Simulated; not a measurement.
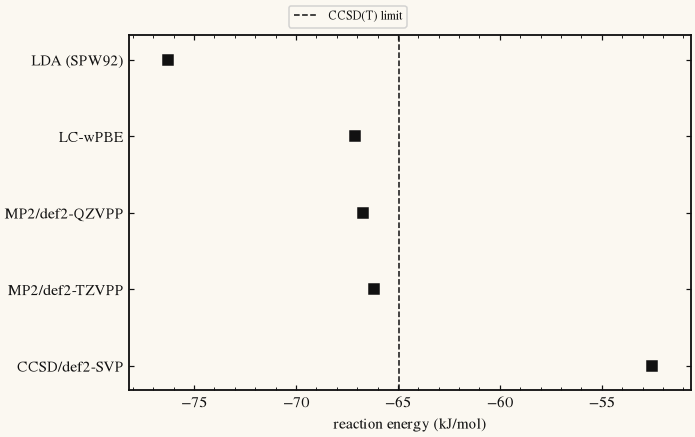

Electronic reaction energy of CH₆AlInOS (C[S][AlH][O][InH2]) + H₂Se ([SeH2]) → InH₃Se ([SeH][InH2]) + CH₅AlOS (C[S][AlH][OH]) (SMILES in brackets) at several levels (functionals in def2-TZVPP unless a basis is named), isolated molecules at PBE0-D4 triple-zeta geometries, minima by their frequencies, no zero-point or thermal terms. The line is frozen-core CCSD(T) at the basis limit (MP2 extrapolated from triple and quadruple zeta, plus CCSD(T) less MP2 in a smaller set). The distance of MP2/def2-QZVPP, MP2/def2-TZVPP and CCSD/def2-SVP to the limit includes basis error. Core potentials past Kr.

> What range do the values span, the line included?

From −76.3 kJ/mol (LDA (SPW92)) to −52.5 kJ/mol (CCSD/def2-SVP).

> Give the values.

| level | kJ/mol | less CCSD(T) limit |
| --- | --- | --- |
| LDA (SPW92) | −76.3 | −11.3 |
| LC-wPBE | −67.1 | −2.1 |
| MP2/def2-QZVPP | −66.7 | −1.8 |
| MP2/def2-TZVPP | −66.2 | −1.2 |
| CCSD/def2-SVP | −52.5 | 12.4 |
| CCSD(T) limit | −64.9 | 0.0 |

Note: no scalar relativity up to krypton; outer-core shells are correlated without core-valence functions, which makes the correlated values less sure; spin-orbit coupling is left out, and with In it can shift these values; one conformer of each flexible molecule.
